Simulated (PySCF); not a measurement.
**Spin–spin coupling calculation of C$_{7}$H$_{9}$N**

The run: spin–spin coupling calculation of C$_{7}$H$_{9}$N. Method and program: B3LYP/6-31G* H:pcJ-1 indirect spin-spin coupling, non-relativistic, gas phase (PySCF 2.14.0).

The geometry comes from this level: GFN2-xTB.

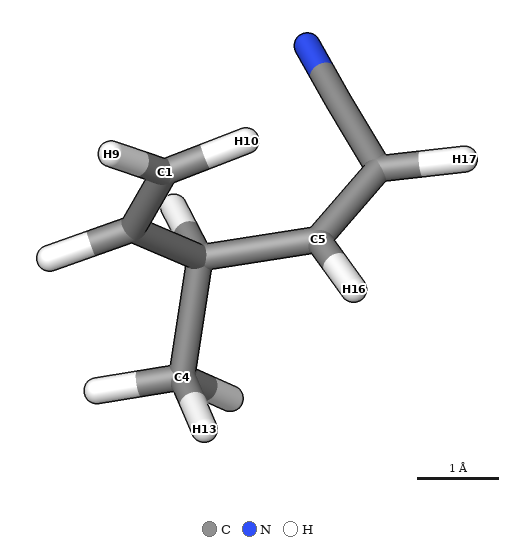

The structure as given in the input (stick view, seen at a tilt; atoms are numbered from 1 in the order of the input). Bond lengths as drawn: C–C 1.32 to 1.54 Å, C–H 1.08 to 1.10 Å and C–N 1.15 Å.

### Input
```
{"job": {"xc": "B3LYP", "basis": {"default": "6-31G*", "H": "pcJ-1"}, "nuclei": ["H", "F", "P", "Si", "B"], "kind": "j"}, "charge": 0, "multiplicity": 1}
C     -1.936216    -0.805697     0.934374
C     -1.338942     0.351564     0.722813
C     -0.002905     0.542062     0.053878
C     -0.080238     1.707956    -0.941829
C      0.441657    -0.691007    -0.663897
C      1.530767    -1.396184    -0.358399
C      2.391665    -1.061075     0.704872
N      3.107932    -0.802936     1.563272
H     -2.890156    -0.865041     1.429945
H     -1.499427    -1.743683     0.633152
H     -1.804464     1.271460     1.051947
H      0.730961     0.793832     0.830935
H     -0.828523     1.504381    -1.705378
H      0.882169     1.856464    -1.426665
H     -0.351691     2.625419    -0.425665
H     -0.178915    -0.998652    -1.495470
H      1.819328    -2.276830    -0.917793
```

The first line tells a small driver script what to run in PySCF; the rest is the geometry in Å.

Command:
```bash
OMP_NUM_THREADS=1 python <driver script> task.json out
```

### Log
```
coarse grid: 14248 points
cycle   1  E = -326.8433065540  dE =  9.860e-01  |g| = 5.468e-01  |ddm| = 3.854e+00
cycle   2  E = -326.6989324305  dE =  1.444e-01  |g| = 9.682e-01  |ddm| = 1.487e+00
cycle   3  E = -326.9087309864  dE = -2.098e-01  |g| = 2.517e-01  |ddm| = 1.048e+00
cycle   4  E = -326.9237730086  dE = -1.504e-02  |g| = 3.521e-02  |ddm| = 2.258e-01
cycle   5  E = -326.9240086594  dE = -2.357e-04  |g| = 1.665e-02  |ddm| = 5.165e-02
cycle   6  E = -326.9240797295  dE = -7.107e-05  |g| = 5.193e-03  |ddm| = 1.978e-02
cycle   7  E = -326.9240863317  dE = -6.602e-06  |g| = 1.038e-03  |ddm| = 4.743e-03
final grid: 137800 points
cycle   8  E = -326.8626317881  dE = -4.396e-05  |g| = 6.518e-03  |ddm| = 2.781e-02
cycle   9  E = -326.8626305839  dE =  1.204e-06  |g| = 6.931e-03  |ddm| = 1.268e-02
cycle  10  E = -326.8626431978  dE = -1.261e-05  |g| = 1.164e-03  |ddm| = 6.552e-03
cycle  11  E = -326.8626434578  dE = -2.600e-07  |g| = 4.832e-04  |ddm| = 1.264e-03
cycle  12  E = -326.8626435037  dE = -4.590e-08  |g| = 1.514e-04  |ddm| = 4.451e-04
cycle  13  E = -326.8626435087  dE = -4.938e-09  |g| = 5.632e-05  |ddm| = 1.673e-04
cycle  14  E = -326.8626435095  dE = -8.241e-10  |g| = 1.189e-05  |ddm| = 6.335e-05
```

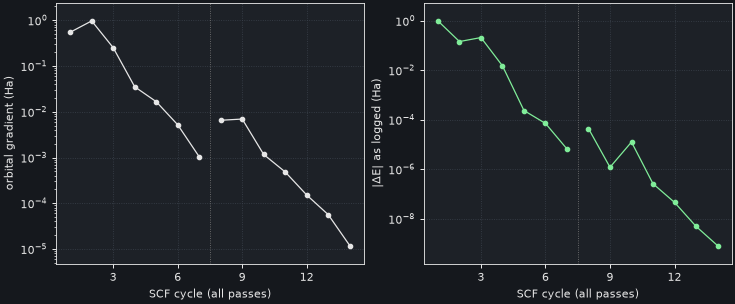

Convergence of the self-consistent field: orbital gradient and size of the energy change against the SCF cycle. The dotted line marks the change from a coarse to the final integration grid. The first 7 cycles use a coarse grid, the final grid takes over at cycle 8, and the field converges after 14 cycles in all.

```
converged SCF energy = -326.8626435095

Indirect spin-spin couplings (Hz)
  i      j    bonds     total        FC       PSO       DSO        SD
  8 H    9 H    2     -0.800    -0.146     2.729    -3.383         -
  8 H   10 H    3     11.725    12.240     0.098    -0.613         -
  8 H   11 H    4     -3.922    -3.401     0.958    -1.478         -
  8 H   14 H    5     -0.280     0.004     0.589    -0.873         -
  8 H   15 H    5     -0.232     0.087     0.633    -0.953         -
  8 H   16 H    6     -0.307    -0.006     0.637    -0.938         -
  9 H   10 H    3     17.188    18.786     1.621    -3.218         -
  9 H   11 H    4     -3.547    -3.273     0.497    -0.772         -
  9 H   13 H    5     -0.512    -0.200     0.779    -1.090         -
  9 H   14 H    5     -0.327     0.074     0.856    -1.257         -
  9 H   15 H    5      0.704     0.213    -0.879     1.370         -
 10 H   11 H    3      2.737     2.799     0.500    -0.562         -
 10 H   12 H    4     -0.178    -0.216     0.110    -0.071         -
 10 H   13 H    4     -0.195     0.216     1.114    -1.525         -
 10 H   14 H    4      0.328    -0.193    -0.985     1.506         -
 10 H   15 H    4     -0.705    -0.267     0.976    -1.414         -
 11 H   12 H    3     14.014    14.803     1.857    -2.646         -
 11 H   13 H    3      4.196     4.167     0.205    -0.176         -
 11 H   14 H    3      3.967     3.888     0.166    -0.086         -
 11 H   15 H    3      9.602    10.513     1.759    -2.670         -
 11 H   16 H    4     -0.877    -0.259     1.047    -1.665         -
 12 H   13 H    2    -13.323   -12.845     2.055    -2.533         -
 12 H   14 H    2    -13.884   -13.413     2.073    -2.544         -
 12 H   15 H    4      0.244    -0.218    -0.878     1.340         -
 12 H   16 H    5     -0.223     0.031     0.600    -0.853         -
 13 H   14 H    2    -14.206   -13.715     2.094    -2.585         -
 14 H   15 H    4     -0.271     0.170     1.119    -1.560         -
 14 H   16 H    5     -0.589    -0.186     0.935    -1.338         -
 15 H   16 H    3     12.458    12.753     0.076    -0.371         -
```

### Summary

| quantity | value |
| --- | --- |
| outcome | converged |
| total energy | −326.862644 hartree |
| HOMO | −7.30 eV |
| LUMO | −1.26 eV |
| dipole moment | 3.87 D |
| hardware | 1 CPU thread, shared host |
| wall time | 29 s |
| peak memory | 0.99 GiB |

Hardware used: one thread of Intel Xeon at 2.8 GHz. The machine was shared with other jobs.
